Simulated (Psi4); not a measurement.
# C7H8OSi (SMILES C1=C[C@H]2C=C[Si@H](C=C2)O1): a first try and a second

Wanted: a geometry optimisation of C7H8OSi, UHF/jun-cc-pVDZ (density fitting).

Program for the calculation: Psi4 1.11.

**1. The structure to begin with**

C7H8OSi has 17 atoms, charge 0, and is taken as a singlet. As SMILES, `C1=C[C@H]2C=C[Si@H](C=C2)O1`. The coordinates come from a GFN2-xTB relaxation. The run starts from this shape.

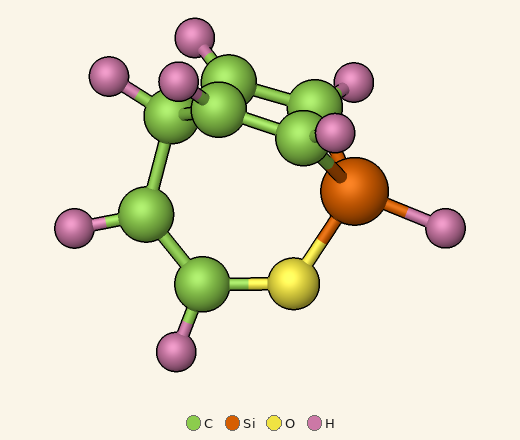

Viewed from a chosen angle; carbon green, silicon orange, oxygen yellow, hydrogen pink.

**2. Try one**

File run.py:

```python
import psi4

psi4.set_memory('3300 MB')
psi4.set_num_threads(1)
psi4.set_output_file('psi4.out', False)

molecule = psi4.geometry("""
0 1
C     -0.712480    -1.787710     0.000000
C     -1.463190    -0.692980     0.000000
C     -0.974110     0.746540     0.000000
C     -0.182880     0.993460     1.262520
C      1.043590     0.513140     1.431360
Si     1.636060    -0.553320     0.000000
C      1.043590     0.513140    -1.431360
C     -0.182880     0.993460    -1.262520
O      0.632490    -1.869280     0.000000
H     -1.174010    -2.769640     0.000000
H     -2.533590    -0.830010     0.000000
H     -1.852770     1.397450     0.000000
H     -0.688340     1.569390     2.028920
H      1.581610     0.700160     2.348370
H      2.933610    -1.193370     0.000000
H      1.581610     0.700160    -2.348370
H     -0.688340     1.569390    -2.028920
symmetry c1
""")

psi4.set_options(dict(basis='jun-cc-pVDZ', reference='uhf', geom_maxiter=1, g_convergence='turbomole'))

energy_value = psi4.optimize("hf", molecule=molecule)
print('E =', round(energy_value, 9))
molecule.save_xyz_file('final.xyz', False)
```

Run with:

```sh
$ python run.py
```

psi4.out:

```text
Psi4 1.11 release

gradient() will perform analytic gradient computation.

   => Loading Basis Set <=

    Name: JUN-CC-PVDZ
    Role: ORBITAL
    Keyword: BASIS

         ---------------------------------------------------------
                                   SCF
                              UHF Reference
                        1 Threads,   3147 MiB Core
         ---------------------------------------------------------

  ==> Geometry <==

    Molecular point group: c1
    Full point group: Cs

    Geometry (in Angstrom), charge = 0, multiplicity = 1:

[... 92 lines left out ...]
                           Total Energy        Delta E     RMS |[F,P]|
[... 5 lines left out ...]
   @DF-UHF iter   4:  -633.52223226034550   -2.94766e-03   7.76201e-05 DIIS
[... 4 lines left out ...]
   @DF-UHF iter   9:  -633.52245056784420   -1.20457e-07   5.44792e-07 DIIS
[... 4 lines left out ...]
  Energy and wave function converged.
[... 7 lines left out ...]
   @S   Observed:                0.000000000E+00
[... 49 lines left out ...]
    Two-Electron Energy =                 748.9541987769248408
[... 72 lines left out ...]
	  Convergence Criteria     1.00e-06 *    1.00e-03 *    5.00e-04 *    1.00e-03 *    5.00e-04 *~
[... 4 lines left out ...]
Next Geometry in Ang
	Fragment 1 (Ang)

	    C  -1.0373615013  -1.5998752658  -0.0000000411
	    C  -1.7799248419  -0.4973573667   0.0000000098
	    C  -1.2433304658   0.9470709756  -0.0000000213
[... 13 lines of this table left out ...]
	    H  -0.9469618244   1.7710111405  -2.0622451672

    Structure for next step:
    Molecular point group: c1
    Full point group: C1

    Geometry (in Angstrom), charge = 0, multiplicity = 1:

    C           -1.029791732559    -1.600547957356    -0.000000039858
    C           -1.772355073194    -0.498030058184     0.000000011058
    C           -1.235760697060     0.946398284041    -0.000000020075
[... 13 lines of this table left out ...]
    H           -0.939392055665     1.770338448936    -2.062245165958

PsiException: Could not converge geometry optimization in 1 iterations.
```

The script printed:

```text
psi4.driver.p4util.exceptions.OptimizationConvergenceError: Could not converge geometry optimization in 1 iterations.
```

It took 23 s on 1 thread of Intel Xeon Platinum 8259CL at 2.50GHz (Skylake/Cascade Lake), shared host; peak memory 0.67 GiB.

**3. What went wrong**

No converged result was reached.

The telling line is `psi4.driver.p4util.exceptions.OptimizationConvergenceError: Could not converge geometry optimization in 1 iterations.`. What is wrong: few geometry steps. Among its listed settings the sound run differs in this, and the input shows the rest: geom maxiter 40 in place of 1.

**4. Second attempt**

File calc.py:

```python
import psi4

psi4.set_memory(3300000000)
psi4.set_num_threads(1)
psi4.set_output_file('psi4.out', False)

molecule = psi4.geometry("""
0 1
C     -0.712480    -1.787710     0.000000
C     -1.463190    -0.692980     0.000000
C     -0.974110     0.746540     0.000000
C     -0.182880     0.993460     1.262520
C      1.043590     0.513140     1.431360
Si     1.636060    -0.553320     0.000000
C      1.043590     0.513140    -1.431360
C     -0.182880     0.993460    -1.262520
O      0.632490    -1.869280     0.000000
H     -1.174010    -2.769640     0.000000
H     -2.533590    -0.830010     0.000000
H     -1.852770     1.397450     0.000000
H     -0.688340     1.569390     2.028920
H      1.581610     0.700160     2.348370
H      2.933610    -1.193370     0.000000
H      1.581610     0.700160    -2.348370
H     -0.688340     1.569390    -2.028920
symmetry c1
""")

psi4.set_options({
    'basis': 'jun-cc-pVDZ',
    'reference': 'uhf',
    'geom_maxiter': 40,
    'g_convergence': 'turbomole',
})

e_tot, wfn = psi4.optimize("hf", molecule=molecule, return_wfn=True)
print(f'hf energy: {e_tot:.10f} Eh')
print(molecule.to_string(dtype='xyz', units='Angstrom'))
```

Run with:

```sh
$ python calc.py
```

psi4.out:

```text
[...]
  Running in c1 symmetry.
[...]
  Nuclear repulsion =  520.892739533464123
[...]
  Multiplicity = 1
[...]
  Nalpha       = 36
  Nbeta        = 36
[...]
    Number of basis functions: 206
[...]
   @DF-UHF iter   1:  -633.25698395576728    2.57031e-02   3.17924e-03 DIIS/ADIIS
[...]
   @DF-UHF iter   7:  -633.52809149312850   -1.40972e-11   4.04422e-09 DIIS
[...]
   @S^2 Observed:                2.060573934E-13
[...]
  @DF-UHF Final Energy:  -633.52809149312850
   => Energetics <=
    Nuclear Repulsion Energy =            517.8244140670028628
    One-Electron Energy =               -1897.2197116010220270
    Two-Electron Energy =                 745.8672060408906646
    Total Energy =                       -633.5280914931284997
  UHF NO Occupations:
  HONO-2 :   34  A 2.0000000
  HONO-1 :   35  A 2.0000000
[...]
 Multipole Moments:
 ------------------------------------------------------------------------------------
     Multipole            Electronic (a.u.)      Nuclear  (a.u.)        Total (a.u.)
 ------------------------------------------------------------------------------------
 L = 1.  Multiply by 2.5417464519 to convert [e a0] to [Debye]
 Dipole X            :          2.4977941           -2.7800292           -0.2822351
 Dipole Y            :         -2.0610594            2.6009701            0.5399107
 Dipole Z            :         -0.0000035            0.0000059            0.0000024
 Magnitude           :                                                    0.6092292
[...]
  -Total Gradient:
     Atom            X                  Y                   Z
    ------   -----------------  -----------------  -----------------
       1       -0.000040382274    -0.000021320967    -0.000000812710
       2       -0.000017864090     0.000062683662     0.000000058121
       3       -0.000033144522     0.000032201495     0.000000176873
       4        0.000010797866    -0.000022505304     0.000046376274
       5       -0.000009118523    -0.000009189029    -0.000016801582
       6       -0.000009913122     0.000036276603     0.000000092819
       7       -0.000008796960    -0.000009364931     0.000016720356
       8        0.000010336665    -0.000022396035    -0.000046389619
       9        0.000097822531    -0.000038526950     0.000000230764
      10       -0.000002029321     0.000008924732     0.000000318894
      11       -0.000016685360    -0.000019770668     0.000000050763
      12       -0.000009862364     0.000000074497    -0.000000048716
[...]
```

On the terminal:

```text
Optimizer: Optimization complete!
hf energy: -633.5280914931 Eh
17
0 1 C7H8OSi
C                    -1.027897978347    -1.588861415205    -0.000001948861
C                    -1.776607466755    -0.487683164741    -0.000000502742
C                    -1.233327941424     0.948254262606     0.000000263828
C                    -0.436007668844     1.193575309835     1.283851223642
C                     0.793947058064     0.715261023726     1.462648406533
Si                    1.352838364861    -0.303708194284     0.000000420545
C                     0.793947271148     0.715261215955    -1.462647781637
C                    -0.436007780430     1.193575649461    -1.283850769448
O                     0.314924734286    -1.662256203031    -0.000000297605
H                    -1.493078310514    -2.565946583844     0.000002713604
H                    -2.849301553240    -0.625456875914     0.000001482347
H                    -2.088049795320     1.621794084245     0.000000030044
H                    -0.956691231382     1.732587979613     2.070572015147
H                     1.308343036467     0.865867268569     2.404567322997
H                     2.728589571035    -0.837260973146     0.000000683683
H                     1.308343501782     0.865867655956    -2.404566536895
H                    -0.956691281910     1.732588585801    -2.070571461018
```

Run time: 2 min. Hardware: 1 thread of Intel Xeon Platinum 8259CL at 2.50GHz (Skylake/Cascade Lake), shared host; peak memory 0.74 GiB.

The path in brief:

| step | energy from the first frame kept (eV) | largest force (eV/Å) |
| --- | --- | --- |
| 0 | 0.0000 | 1.5459 |
| 1 | -0.1440 | 0.3757 |
| 2 | -0.1525 | 0.1489 |
| 3 | -0.1533 | 0.0445 |
| 4 | -0.1535 | 0.0185 |
| 5 | -0.1535 | 0.0054 |

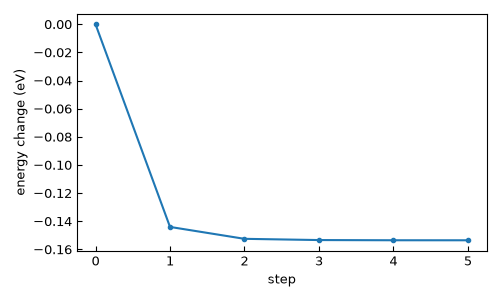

Energy along the run.

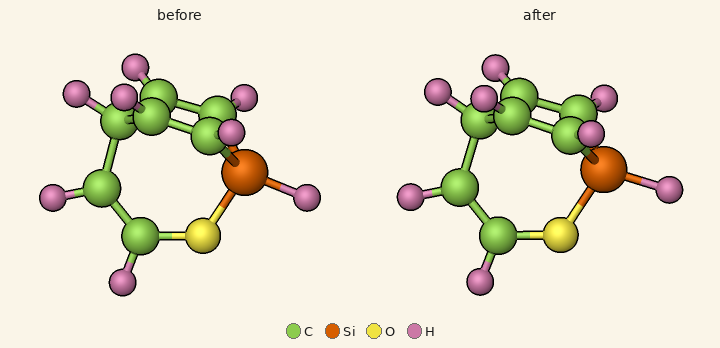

Before and after, at one scale.

After the run. Some bond lengths: C1–C2 1.332 Å, C2–C3 1.535 Å, C3–C4 1.531 Å, C4–C5 1.332 Å, C5–Si6 1.868 Å, Si6–C7 1.868 Å, C3–C8 1.531 Å, C7–C8 1.332 Å, C1–O9 1.345 Å, Si6–O9 1.710 Å, C1–H10 1.082 Å, C2–H11 1.082 Å, C3–H12 1.088 Å, C4–H13 1.087 Å, C5–H14 1.084 Å, Si6–H15 1.476 Å. Some angles: C1–C2–C3 125.1°, C2–C1–O9 127.3°, C2–C3–C4 109.5°, C2–C3–C8 109.5°, C4–C3–C8 114.0°, C3–C4–C5 122.4°, C4–C5–Si6 111.5°, C5–Si6–C7 103.1°, C5–Si6–O9 104.6°, C7–Si6–O9 104.6°.

**5. Outcome**

At UHF/jun-cc-pVDZ (density fitting):

```
               quantity          value
total energy at the end  -633.52809 Eh
          dipole moment         1.55 D
            HOMO energy       -8.76 eV
            LUMO energy        1.42 eV
          HOMO–LUMO gap       10.18 eV
```

In words: The optimisation took 6 steps and changed the energy by -0.153 eV.
